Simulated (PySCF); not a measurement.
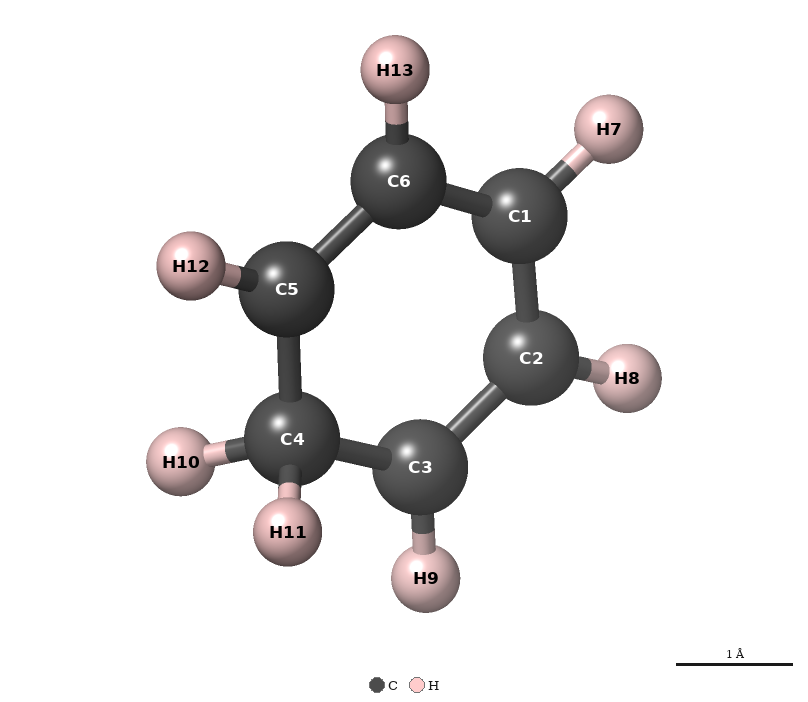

The view is orthographic, and the bar gives the scale. Charge +1, singlet. The computed structure is the end point of a PBE0-D3(BJ)/def2-SVP optimisation. No frequency run is at hand to confirm it as a minimum.

Give an XYZ file in the frame of the picture: x to the right, y up, z towards the viewer, origin at the mean of the atomic positions.

```xyz
13
C6H7
C    1.06   1.04  -0.24
C    1.16  -0.19  -0.92
C    0.20  -1.14  -0.71
C   -0.91  -0.89   0.20
C   -0.96   0.40   0.87
C    0.01   1.34   0.65
H    1.84   1.80  -0.40
H    2.00  -0.37  -1.60
H    0.25  -2.11  -1.22
H   -1.88  -1.09  -0.31
H   -0.95  -1.71   0.97
H   -1.79   0.61   1.56
H   -0.02   2.31   1.15
```

The PBE0-D3(BJ)/def2-SVP geometry optimisation behind this (13 atoms in its input) needed 26 s of wall time on one thread (processor not recorded).
